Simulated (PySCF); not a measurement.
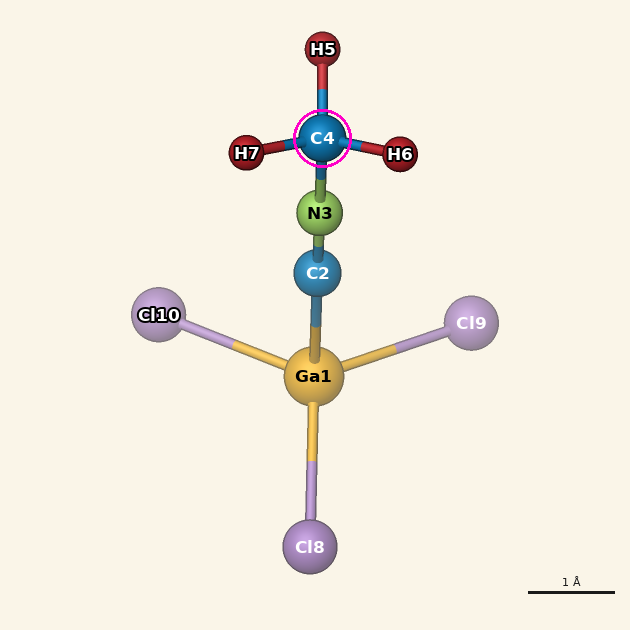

Orthographic view. Atoms fade into the background with distance from the viewer. The computed structure is the end point of a PBE0-D3(BJ)/def2-SVP optimisation. No frequency run is at hand to confirm it as a minimum.

### Which atoms are bonded to the circled atom?

The circled atom is C4; it is bonded to N3, H5, H6, H7.

### Of C2 and N3, which is nearer the viewer?

N3; the bond to C2 points away from the viewer, so it looks shorter than its 1.16 Å.

### What is the shortest path along bonds from the circled atom to Cl8?

C4–N3–C2–Ga1–Cl8, 4 bonds; through space the two are 5.60 Å apart.

Time and hardware: the PBE0-D3(BJ)/def2-SVP geometry optimisation behind this (10 atoms in its input) took 5.9 min on one thread of Intel Xeon at 2.5 GHz, with a peak memory of 0.59 GiB. The host was shared, so the time is rough.
